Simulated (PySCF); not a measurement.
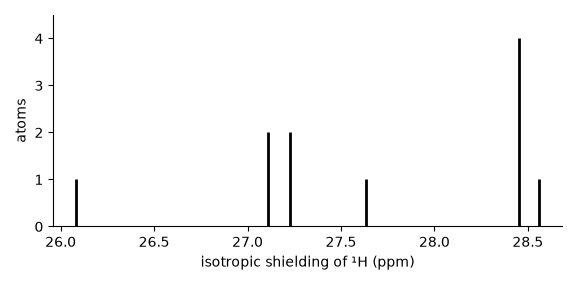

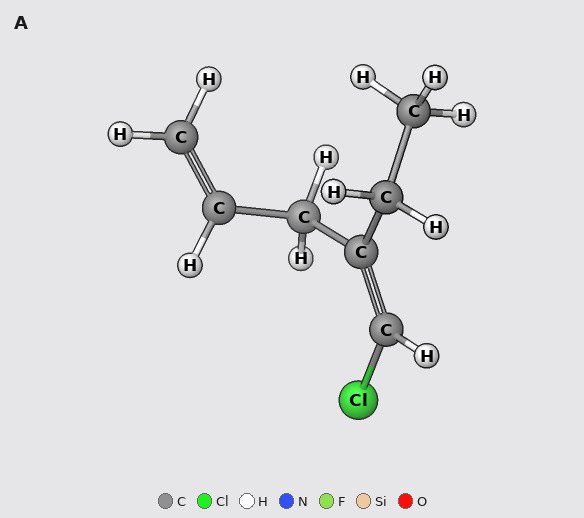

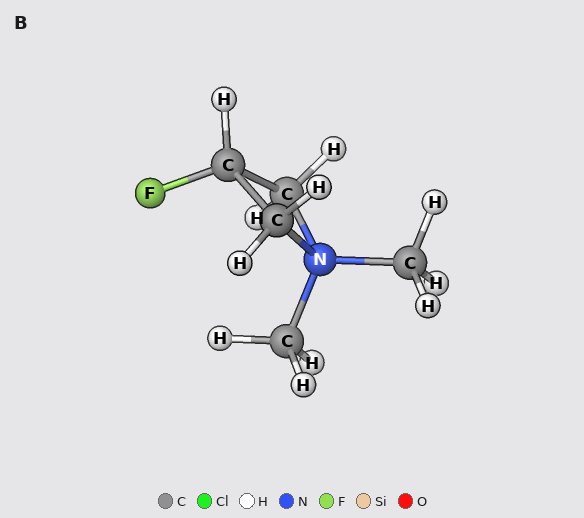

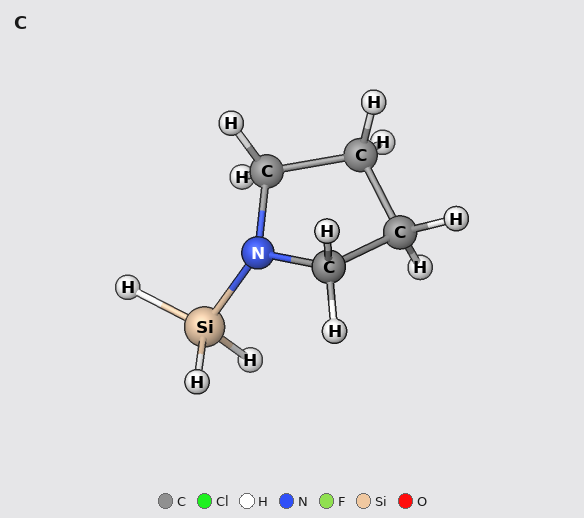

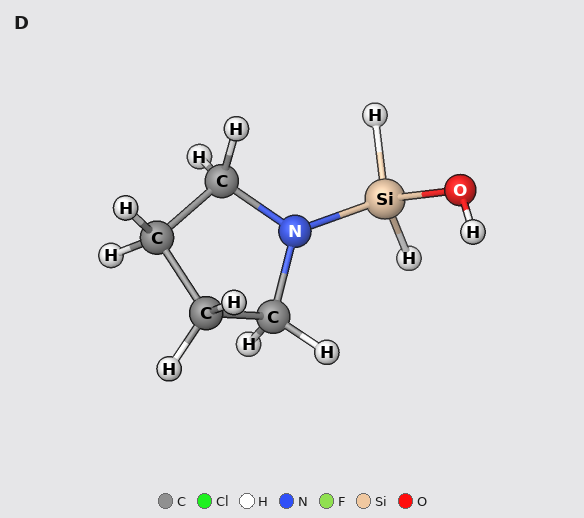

The sticks are computed shieldings of one of the molecules, for one fixed geometry (GFN2-xTB) with near-equal lines merged to their mean. Low shielding means a high chemical shift. Method: GIAO PBE0/pcSseg-1 NMR shielding, non-relativistic, gas phase (PySCF 2.14.0).

Question: Match the spectrum to a structure.

Answer: B, `C[N+]1(C)CC(F)C1`. Its 11 H atoms give lines at 26.08, 27.11 (2 atoms), 27.23 (2 atoms), 27.63, 28.45 (4 atoms), 28.56 ppm.

Timing: 4 timed runs behind this (PBE0/pcSseg-1 NMR shielding; inputs of 17 to 19 atoms) needed 12 to 28 s of wall time each, on one thread of various AMD EPYC, Arm Neoverse and Intel Xeon processors. The hosts were shared with other jobs.
